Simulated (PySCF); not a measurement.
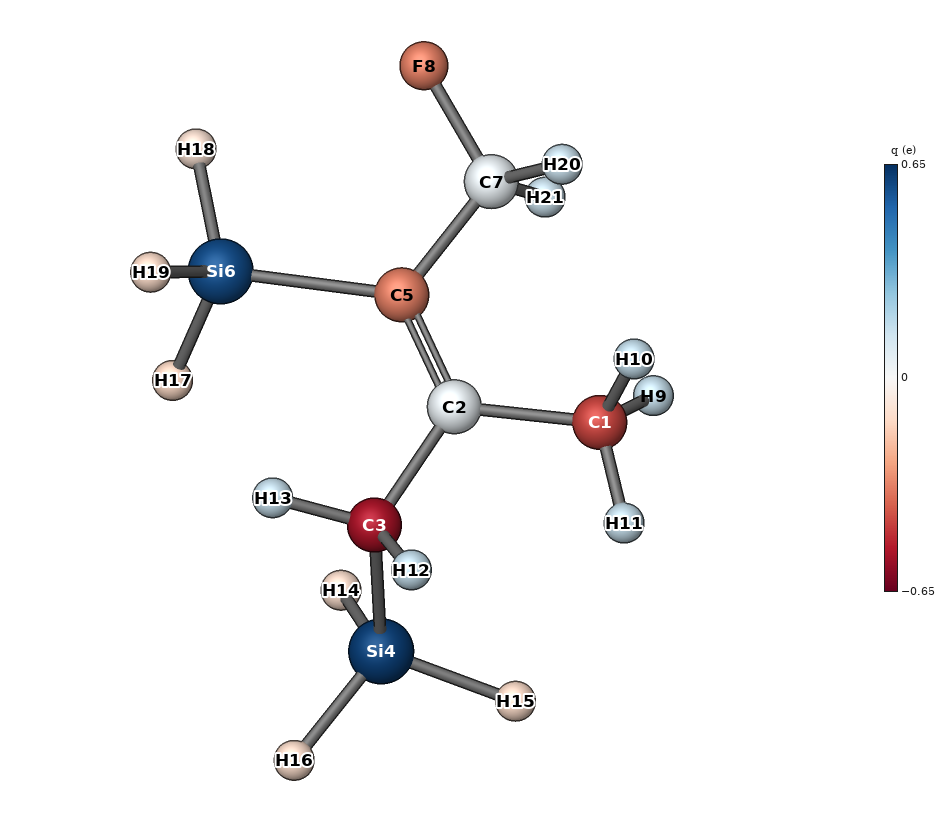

Atoms are coloured by their IAO charges. The geometry was computed by an optimisation with GFN2-xTB. No frequency run is at hand to confirm it as a minimum. Method: PBE0/pcSseg-1, gas phase (PySCF 2.14.0).

Question: Which atom carries the highest charge (most positive or least negative)?

Answer: Si4 (0.61 e).

Question: And the lowest?

Answer: C3 (−0.53 e).

List the IAO charges.

| atom | value (e) |
| --- | --- |
| C1 | −0.43 |
| C2 | 0.04 |
| C3 | −0.53 |
| Si4 | 0.61 |
| C5 | −0.33 |
| Si6 | 0.58 |
| C7 | 0.04 |
| F8 | −0.33 |
| H9 | 0.15 |
| H10 | 0.16 |
| H11 | 0.15 |
| H12 | 0.15 |
| H13 | 0.15 |
| H14 | −0.11 |
| H15 | −0.12 |
| H16 | −0.12 |
| H17 | −0.13 |
| H18 | −0.09 |
| H19 | −0.12 |
| H20 | 0.14 |
| H21 | 0.14 |

The geometry is semi-empirical. Around Si such bond lengths and angles can be off by a tenth of an ångström or more and by several degrees, and values that hang on the shape move with them.

Cost: the PBE0/pcSseg-1 NMR shielding run behind this (21 atoms in its input) took 96 s (wall time) on one thread of Arm Neoverse N1, with a peak memory of 0.92 GiB. The host was shared, so the time is rough.
